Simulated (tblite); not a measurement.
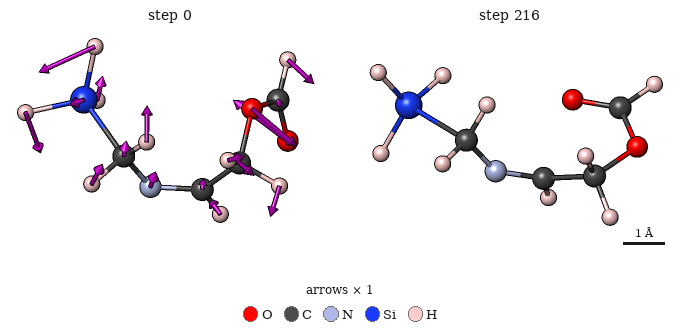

The structure of C₄H₉NO₂Si (charge +1, multiplicity 2) before (left) and after (right) a relaxation, at one scale. The purple arrows give the displacements, at their true length.

Style: ball-and-stick. Shown at a tilt.

Computed with tblite, GFN2-xTB geometry optimisation, gas phase. 

Describe what moved and what it gained.

Answer. After 216 geometry steps the energy has fallen by 151.8 kJ/mol. An O atom moves most after the best rigid fit: 1.77 Å. By element the largest moves are O 1.77 Å, H 1.53 Å, N 0.54 Å, C 0.50 Å, Si 0.45 Å. Near-neighbour distances that change, for instance: C–Si 1.885 → 2.079 Å, C–O 1.403 → 1.309 Å, C–N 1.409 → 1.339 Å, C–C 1.471 → 1.516 Å. Bond angles that change, for instance: C–N–C 120.2° → 141.8°, C–Si–H 111.2° → 99.9°, H–Si–H 106.2° → 116.2°. Among other motions, groups turn about C–O by about 95°, C–Si by about 55°, C–C by about 45°.

The GFN2-xTB geometry optimisation behind this (17 atoms in its input) took 1.3 s of wall time on one thread of Arm Neoverse V2, with a peak memory of 0.18 GiB. The host was shared with other jobs, which can slow a run.
